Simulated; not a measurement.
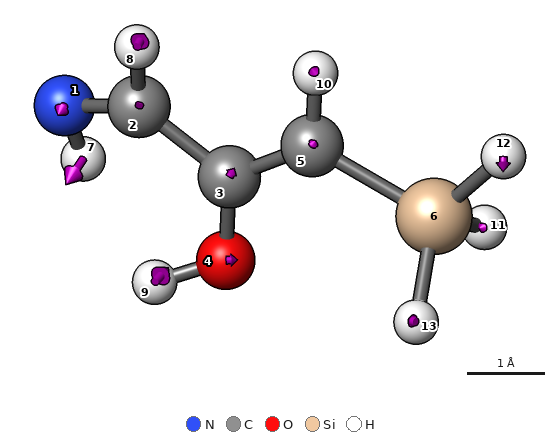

This is a relaxation of C$_{3}$H$_{7}$NOSi. The starting structure is drawn; purple arrows show the displacements, at their true length. The two geometries are superimposed by the best rigid fit.

Style: ball-and-stick. Shown at a tilt.

The run prepares the start of a later molecular dynamics calculation, from a guessed geometry.

Theory: RKS BHLYP-D4/STO-3G.

Input file:
```yaml
crystal:
  periodic: [false, false, false]
  atoms:
    - { symbol: "N", position_ang: [0.2124, -3.018, -0.1189] }
    - { symbol: C, position_ang: [0.5516, -1.7967, -0.4814] }
    - { symbol: C, position_ang: [-0.1423, -0.5289, -0.0727] }
    - { symbol: O, position_ang: [-1.3439, -0.5739, 0.364] }
    - { symbol: C, position_ang: [0.5783, 0.6075, -0.1632] }
    - { symbol: Si, position_ang: [-0.0182, 2.303, 0.2897] }
    - { symbol: H, position_ang: [-0.5753, -2.9239, 0.5508] }
    - { symbol: H, position_ang: [1.4744, -1.6739, -1.144] }
    - { symbol: H, position_ang: [-1.8016, -1.3785, 0.0326] }
    - { symbol: H, position_ang: [1.6047, 0.6187, -0.472] }
    - { symbol: H, position_ang: [-0.3343, 2.3823, 1.761] }
    - { symbol: H, position_ang: [1.0751, 3.2719, -0.0014] }
    - { symbol: H, position_ang: [-1.2604, 2.6756, -0.5298] }
basis:
  gaussian: { orbitals: STO-3G }
hamiltonian:
  xc: { name: BHLYP }
  dispersion: d4
relax:
  f_tol: 0.02
  max_steps: 40
scf:
  lower_state_search: "off"
```

Launched with:
```bash
dft run input.yaml --threads 1 --pin off --max-ram 2048MiB --backend cpu --events-out ev --progress --plain --runs-dir out
```

**Which element moves most?**

Hydrogen: up to 0.53 Å, against 0.22 Å for nitrogen.

**What happened in the run?**

Over 22 accepted moves (25 points after the start) the energy falls by 20.8 kcal/mol. Largest force component: 7.8 eV/Å at the start, 0.013 eV/Å at the end. The line search rejected the trial steps at points 2, 4, 11 of the run, counted from 0. The forces were under the threshold at step 12 (counted from 0), but the run went on from there. The atom that moves furthest after the best rigid fit is H7 (0.53 Å). By element the largest moves are H 0.53 Å, N 0.22 Å, O 0.17 Å, C 0.14 Å, Si 0.05 Å. Near-neighbour distances that change, for instance: C3–O4 1.279 → 1.405 Å, Si6–H13 1.534 → 1.432 Å, Si6–H11 1.507 → 1.433 Å, Si6–H12 1.490 → 1.431 Å. Bond angles that change, for instance: Si6–C5–H10 111.7° → 120.8°, C3–C5–H10 122.7° → 116.9°, C3–O4–H9 110.5° → 105.1°. The run took 42 s on 1 thread of Intel(R) Xeon(R) 6975P-C (Granite Rapids), with other jobs on the host, peak memory 0.16 GiB.

Limits of the set-up: STO-3G is a minimal basis, so the numbers are rough.
